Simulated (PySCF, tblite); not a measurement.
# C5H10B2O: geometry, infrared bands and NMR shifts

What infrared bands and NMR shifts should C5H10B2O (`BOB[C@@H](C)C#CC`) show?

Programs: tblite 0.8.0 and PySCF 2.14.0, with density-fitted response routines of our own. Each step states its level of theory. These are calculated values for one molecule in the gas phase, unless marked as measured. Atoms are numbered from 0 throughout.

### 1 Starting geometry

18 atoms, charge 0, multiplicity 1; geometry from: force field or distance geometry start.

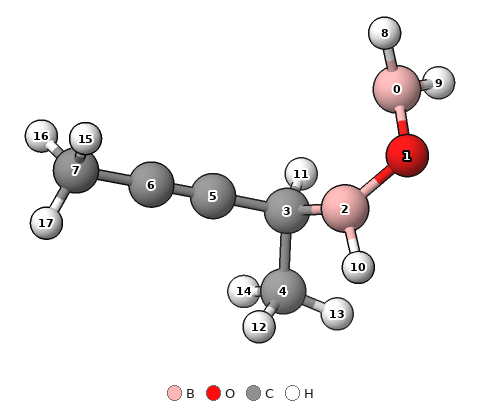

The starting geometry (boron pink, oxygen red, carbon grey, hydrogen white), atoms numbered; sticks join atoms by distance.

### 2 Geometry optimisation with GFN2-xTB

The job: settings as JSON, then the geometry in Å.

```
{"job": {"kind": "relax", "xc": "GFN2-xTB", "basis": "xTB"}, "charge": 0, "multiplicity": 1}
B     -2.487900     1.869400    -0.091000
O     -2.360300     0.975000    -1.235400
B     -1.280000    -0.007300    -1.091500
C     -0.639900    -0.423600     0.269800
C     -0.667600    -1.954000     0.350300
C      0.776600    -0.073200     0.247800
C      1.958700     0.206000     0.221300
C      3.407000     0.549400     0.184600
H     -2.146200     2.990200    -0.269800
H     -3.485600     1.752800     0.561300
H     -1.299100    -0.859300    -1.940900
H     -1.172000    -0.016900     1.157400
H      0.019000    -2.354700    -0.433200
H     -1.659000    -2.382500     0.213500
H     -0.245100    -2.222200     1.314700
H      3.497900     1.364500    -0.541600
H      3.755800     0.912500     1.188000
H      4.018800    -0.319700    -0.117100
```

Run with:

```bash
$ OMP_NUM_THREADS=1 python probes_run.py task.json out
```

This one command runs all jobs of the session in turn.

Output:

```text
step      E/eV     max force
  0    -606.96641    4.756
  1    -607.63456    3.113
  2    -607.31015    9.700
  3    -608.16948    2.077
  4    -608.24534    1.840
  5    -608.32070    0.741
  6    -608.37607    0.433
  7    -608.39171    0.390
  8    -608.43537    0.545
  9    -608.45672    0.403
 10    -608.47993    0.345
 11    -608.49895    0.351
 12    -608.51438    0.298
 13    -608.52600    0.286
 14    -608.54105    0.387
 15    -608.55978    0.390
 16    -608.57828    0.405
 17    -608.59289    0.277
 18    -608.60168    0.257
 19    -608.60680    0.211
 20    -608.61115    0.148
 21    -608.61546    0.178
 22    -608.62005    0.198
 23    -608.62472    0.212
 24    -608.62922    0.172
 25    -608.63447    0.231
 26    -608.64162    0.249
 27    -608.64975    0.230
 28    -608.65662    0.194
 29    -608.66101    0.150
 30    -608.66401    0.139
 31    -608.66686    0.135
 32    -608.66957    0.157
 33    -608.67165    0.123
 34    -608.67339    0.124
 35    -608.67490    0.090
 36    -608.67690    0.100
 37    -608.67848    0.140
 38    -608.68134    0.159
 39    -608.68395    0.121
 40    -608.68654    0.122
 41    -608.68859    0.089
 42    -608.69045    0.101
 43    -608.69224    0.081
 44    -608.69367    0.074
 45    -608.69454    0.064
 46    -608.69518    0.057
 47    -608.69594    0.065
 48    -608.69660    0.053
 49    -608.69697    0.036
 50    -608.69718    0.031
 51    -608.69740    0.040
 52    -608.69772    0.051
 53    -608.69805    0.049
 54    -608.69830    0.050
 55    -608.69851    0.048
 56    -608.69875    0.042
 57    -608.69905    0.044
 58    -608.69933    0.045
 59    -608.69952    0.028
 60    -608.69964    0.026
 61    -608.69974    0.024
 62    -608.69984    0.023
 63    -608.69992    0.020
 64    -608.69996    0.016
 65    -608.69998    0.012
 66    -608.70002    0.012
 67    -608.70005    0.013
 68    -608.70007    0.011
 69    -608.70008    0.008
```

Hardware: 1 thread of Arm Neoverse V2, shared host.

Along the way: (not every step is listed) (the energy doesn't fall at every step)

```csv
step,energy from step 0 (eV),largest force (eV/Å)
0,0.0000,4.7558
1,-0.6681,3.1126
2,-0.3437,9.6995
3,-1.2031,2.0768
4,-1.2789,1.8397
5,-1.3543,0.7411
6,-1.4097,0.4333
7,-1.4253,0.3900
8,-1.4690,0.5452
13,-1.5596,0.2858
18,-1.6353,0.2573
23,-1.6583,0.2117
28,-1.6902,0.1936
33,-1.7052,0.1231
38,-1.7149,0.1588
43,-1.7258,0.0815
48,-1.7302,0.0533
53,-1.7316,0.0492
58,-1.7329,0.0446
63,-1.7335,0.0195
64,-1.7336,0.0164
65,-1.7336,0.0123
66,-1.7336,0.0121
67,-1.7336,0.0132
68,-1.7337,0.0110
69,-1.7337,0.0084
```

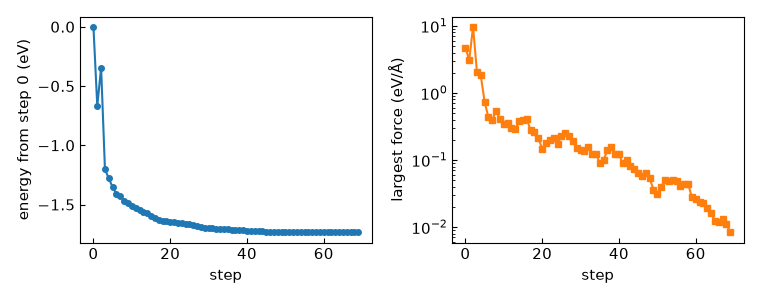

Energy and force, step by step.

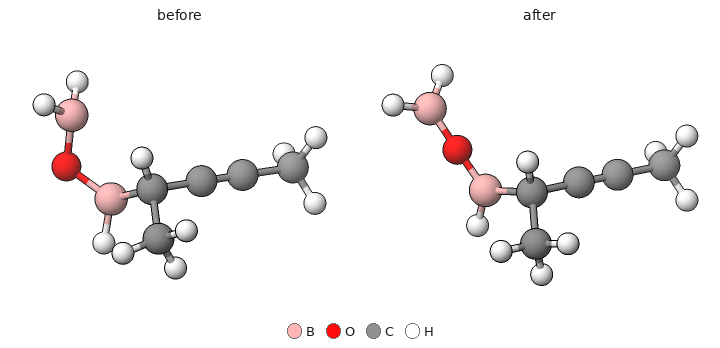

The geometry before (left) and after (right).

Distances of close pairs at the start and the end, largest changes first:

```csv
bond,before (Å),after (Å),change (Å)
O1–B2,1.467,1.296,-0.171
B0–O1,1.458,1.297,-0.161
B2–C3,1.561,1.617,+0.056
C6–C7,1.489,1.449,-0.040
C7–H16,1.123,1.090,-0.032
C4–H12,1.116,1.087,-0.029
B2–H10,1.203,1.180,-0.023
B0–H9,1.198,1.180,-0.017
```

The final coordinates are the input of the step that follows.

### 3 Infrared spectrum with GFN2-xTB

The job: settings as JSON, then the geometry in Å.

```
{"job": {"kind": "ir", "xc": "GFN2-xTB", "basis": "xTB"}, "charge": 0, "multiplicity": 1}
B     -2.777309     2.150038    -0.376328
O     -2.058443     1.098769    -0.619872
B     -1.331953     0.044357    -0.822855
C     -0.528085    -0.638976     0.402880
C     -0.585804    -2.173322     0.377841
C      0.855597    -0.196248     0.315025
C      1.998124     0.156885     0.225206
C      3.379408     0.584984     0.134124
H     -2.288015     3.220888    -0.453109
H     -3.914496     2.019274    -0.087736
H     -1.242555    -0.401029    -1.912278
H     -0.925434    -0.289951     1.364796
H     -0.163550    -2.551887    -0.549931
H     -1.617232    -2.511471     0.452339
H     -0.019907    -2.591472     1.208536
H      3.476623     1.384472    -0.600789
H      3.724628     0.951594     1.101160
H      4.009645    -0.250588    -0.170666
```

Output:

```text
mode    cm-1     km/mol
  1      12.5      0.00
  2      17.4      0.01
  3     102.2      0.43
  4     115.5      0.12
  5     145.5      1.62
  6     193.8      1.16
  7     208.5      0.31
  8     227.3      2.44
  9     260.5      1.60
 10     283.1      0.50
 11     373.5      1.74
 12     375.7      1.91
 13     439.1      2.30
 14     484.6      1.43
 15     733.8     13.78
 16     792.8     49.36
 17     851.9     36.06
 18     879.2     90.45
 19     949.9     46.95
 20     990.4      8.76
 21    1008.7      7.21
 22    1025.4      5.71
 23    1031.0      7.38
 24    1047.7      3.80
 25    1083.5     18.85
 26    1130.0     96.62
 27    1189.3     13.80
 28    1223.0     50.40
 29    1259.4     22.51
 30    1292.3      2.31
 31    1392.0      1.04
 32    1404.2      0.16
 33    1462.3      4.36
 34    1462.8      3.74
 35    1497.9      1.76
 36    1503.5      4.53
 37    1626.9    280.58
 38    2407.8      0.35
 39    2536.9    258.63
 40    2540.8     97.22
 41    2549.1    158.88
 42    2899.4     55.14
 43    2993.8     29.76
 44    2996.1     28.78
 45    3005.1     38.73
 46    3020.1     42.89
 47    3028.0     49.02
 48    3041.8     31.98
```

The strongest bands and the atoms that carry them (share of the mass-weighted mode):

```csv
cm⁻¹,km/mol,atoms
879,90.5,"H9 36 %, H8 36 %, B0 26 %"
1130,96.6,"H10 23 %, B2 19 %, H9 11 %, H8 11 %"
1223,50.4,"H11 21 %, C3 20 %"
1627,280.6,"O1 58 %, B2 21 %, B0 20 %"
2537,258.6,"H10 42 %, H9 39 %, H8 13 %"
2541,97.2,"H10 50 %, H9 37 %"
2549,158.9,"H8 73 %, H9 16 %, B0 10 %"
2899,55.1,H11 93 %
```

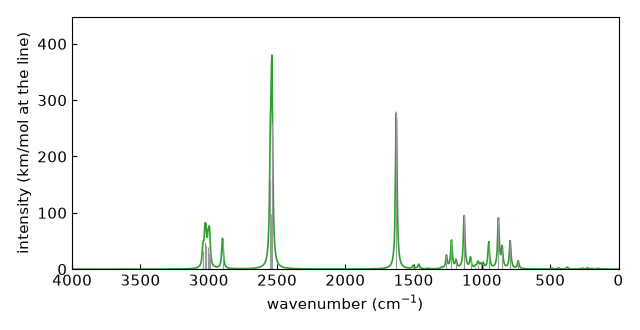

The infrared spectrum from these modes, unscaled. Lines are broadened to a width of 14 cm⁻¹ (Lorentzian).

### 4 Nuclear shieldings: PBE0/pcSseg-1

The job, as its differences from that of step 3:

```diff
@@ -1,2 +1,2 @@
-{"job": {"kind": "ir", "xc": "GFN2-xTB", "basis": "xTB"}, "charge": 0, "multiplicity": 1}
+{"job": {"kind": "nmr", "xc": "PBE0", "basis": "pcSseg-1"}, "charge": 0, "multiplicity": 1}
 B     -2.777309     2.150038    -0.376328
```

Method: GIAO PBE0/pcSseg-1 NMR shielding, non-relativistic, gas phase.

Output:

```text
coarse grid: 14888 points
cycle   1  E = -320.8948848267  dE =  9.734e-01  |g| = 6.541e-01  |ddm| = 4.083e+00
cycle   2  E = -320.8142223094  dE =  8.066e-02  |g| = 9.443e-01  |ddm| = 1.212e+00
cycle   3  E = -320.9803447635  dE = -1.661e-01  |g| = 1.307e-01  |ddm| = 6.412e-01
cycle   4  E = -320.9836577897  dE = -3.313e-03  |g| = 3.331e-02  |ddm| = 1.416e-01
cycle   5  E = -320.9839282231  dE = -2.704e-04  |g| = 9.378e-03  |ddm| = 4.460e-02
cycle   6  E = -320.9839378325  dE = -9.609e-06  |g| = 7.000e-03  |ddm| = 1.164e-02
cycle   7  E = -320.9839496094  dE = -1.178e-05  |g| = 8.884e-04  |ddm| = 5.667e-03
cycle   8  E = -320.9839498022  dE = -1.928e-07  |g| = 2.029e-04  |ddm| = 9.956e-04
final grid: 143384 points
cycle   9  E = -321.0428433550  dE = -5.460e-05  |g| = 1.050e-02  |ddm| = 4.623e-02
cycle  10  E = -321.0428248378  dE =  1.852e-05  |g| = 1.493e-02  |ddm| = 1.752e-02
cycle  11  E = -321.0428667051  dE = -4.187e-05  |g| = 1.775e-03  |ddm| = 9.488e-03
cycle  12  E = -321.0428673894  dE = -6.844e-07  |g| = 3.702e-04  |ddm| = 1.636e-03
cycle  13  E = -321.0428674100  dE = -2.053e-08  |g| = 2.231e-04  |ddm| = 4.105e-04
cycle  14  E = -321.0428674207  dE = -1.070e-08  |g| = 6.678e-05  |ddm| = 1.991e-04
cycle  15  E = -321.0428674218  dE = -1.109e-09  |g| = 1.229e-05  |ddm| = 6.155e-05
cycle  16  E = -321.0428674218  dE = -3.502e-11  |g| = 2.897e-06  |ddm| = 1.559e-05
converged SCF energy = -321.0428674218

GIAO shielding tensors (ppm)
atom      isotropic    diamagn.    paramagn.     s11        s22        s33       span
  0 B       60.381     195.076    -134.695     13.606     56.117    111.420     97.815
  1 O       18.093     388.290    -370.198   -108.175     48.643    113.810    221.985
  2 B       62.225     196.334    -134.109     26.712     59.400    100.562     73.850
  3 C      163.067     251.300     -88.233    155.227    166.542    167.432     12.205
  4 C      167.970     245.648     -77.678    157.501    160.797    185.612     28.111
  5 C      101.821     264.565    -162.745      6.671     22.665    276.127    269.456
  6 C      101.381     269.572    -168.192     18.257     23.520    262.365    244.108
  7 C      181.767     254.307     -72.539    174.199    174.793    196.311     22.112
  8 H       26.304      30.904      -4.599     25.603     26.159     27.151      1.548
  9 H       26.334      29.116      -2.782     25.672     26.311     27.019      1.347
 10 H       26.530      30.293      -3.763     24.612     25.598     29.380      4.767
 11 H       29.834      32.870      -3.036     26.058     28.643     34.801      8.743
 12 H       30.334      30.043       0.291     26.861     28.650     35.490      8.628
 13 H       30.690      29.006       1.684     26.146     28.040     37.884     11.738
 14 H       30.189      29.501       0.689     26.218     28.370     35.980      9.761
 15 H       29.728      30.571      -0.843     24.417     28.133     36.634     12.217
 16 H       29.701      28.902       0.799     24.504     27.896     36.702     12.197
 17 H       29.680      28.597       1.083     24.431     28.152     36.458     12.027
```

It took 27 s on 1 thread of Arm Neoverse V2, shared host; peak memory 0.77 GiB.

Shifts follow as δ = σ(reference) − σ, with reference shieldings (ppm) from runs at the same level and on the same kind of geometry: ¹H TMS 31.72, ¹³C TMS 186.9, ¹⁷O H2O 336.1, ¹¹B BF3·OEt2 100.1. The references are single molecules in the gas phase, so shifts against H2O, NH3, PH3, H3PO4 or CFCl3 are not on the usual liquid scales and can be off by tens of ppm. Atoms listed in one row are averaged.

```csv
atoms,environment,σ (ppm),δ (ppm),δ scaled to CDCl3
C6,alkyne carbon,101.4,85.5,81.6
C5,alkyne carbon,101.8,85.1,81.1
C3,propargylic sp3 CH bonded to B,163.1,23.9,21.4
C4,methyl carbon,168.0,19.0,16.6
C7,propargylic methyl carbon,181.8,5.2,3.1
"H8, H9",hydrogen on a boron bonded to O,26.32,5.40,–
H10,"hydrogen on a boron bonded to C, O",26.53,5.19,–
"H15, H16, H17",hydrogen on a propargylic methyl carbon,29.70,2.01,2.00
H11,hydrogen on a propargylic sp3 CH bonded to B,29.83,1.88,1.88
"H12, H13, H14",hydrogen on a methyl carbon,30.40,1.31,1.34
B0,"boron bonded to O, 2 H",60.4,39.7,–
B2,"boron bonded to C, O, H",62.2,37.8,–
O1,oxygen bonded to 2 B,18.1,318.0,–
```

The scaled column applies a straight-line fit of computed shieldings to shifts measured in CDCl3 (root-mean-square error 0.16 ppm for H, 1.9 ppm for C).

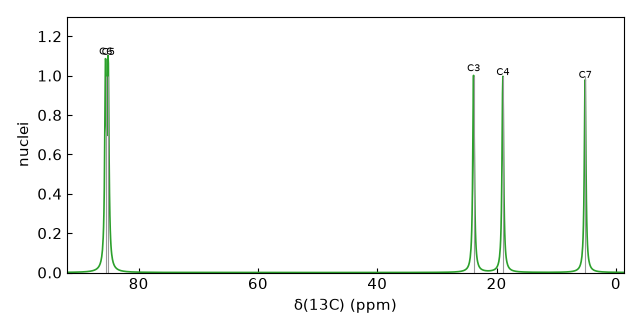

¹³C lines at the computed shifts, without couplings. Lines are broadened to a width of 0.32 ppm (Lorentzian).

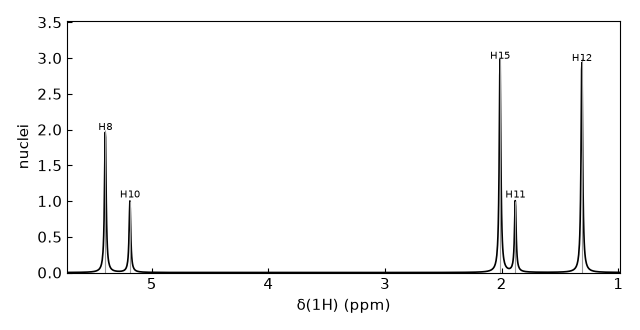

¹H lines at the computed shifts, without couplings. Lines are broadened to a width of 0.02 ppm (Lorentzian).

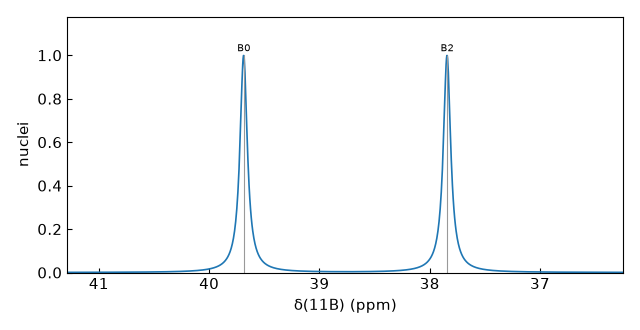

¹¹B lines at the computed shifts, without couplings. Lines are broadened to a width of 0.08 ppm (Lorentzian).

Charges from the same density, by scheme (e):

```csv
atoms,Mulliken,IAO,Hirshfeld,ESP fit
B0,0.23,0.16,0.19,0.32
O1,-0.31,-0.30,-0.14,-0.15
B2,0.47,0.30,0.22,0.15
C3,-0.49,-0.27,-0.08,0.34
C4,-0.21,-0.40,-0.11,-0.56
C5,0.06,-0.07,-0.06,-0.48
C6,-0.36,-0.07,-0.06,0.22
C7,-0.19,-0.43,-0.10,-0.57
```

Mulliken charges:

B0 0.23; O1 -0.31; B2 0.47; C3 -0.49; C4 -0.21; C5 0.06; C6 -0.36; C7 -0.19; H8 -0.04; H9 -0.05; H10 -0.02; H11 0.14; H12 0.12; H13 0.11; H14 0.12; H15 0.14; H16 0.14; H17 0.14

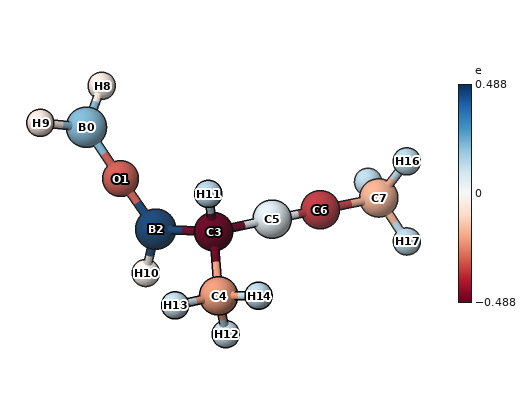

Mulliken charges, as colours on the atoms.

Mayer bond orders: B0–O1 1.22, O1–B2 1.19, B2–C3 0.87, C3–C4 1.05, C3–C5 1.05, C5–C6 2.59, C6–C7 1.23.

### 5 Summary of results

| quantity | value |
| --- | --- |
| strongest single infrared mode (GFN2-xTB) | 1627 cm⁻¹, 281 km/mol |
| zero-point energy (GFN2-xTB) | 87.3 kcal/mol |
| ¹³C shifts against TMS (PBE0/pcSseg-1) | 85.5, 85.1, 23.9, 19.0, 5.2 ppm |
| ¹H shifts against TMS (PBE0/pcSseg-1, means over atoms taken as alike) | 5.40, 5.19, 2.01, 1.88, 1.31 ppm |
| ¹¹B shifts against BF3·OEt2 (PBE0/pcSseg-1) | 39.7, 37.8 ppm |
| ¹⁷O shifts against H2O (PBE0/pcSseg-1) | 318.0 ppm |

**Reading.** The optimisation took 69 steps and gained 1.734 eV; among the close pairs (by a distance rule), O1–B2 changed most, from 1.467 to 1.296 Å. No mode is imaginary among the 48: a minimum at this level. The strongest single mode, at 1627 cm⁻¹, moves mainly O1. GFN2-xTB is a fitted tight-binding method: band positions and strengths are rough. Its intensities can rank the bands wrongly. At PBE0/pcSseg-1: The largest span, 269 ppm, is at C5, where the paramagnetic term is -163 ppm.
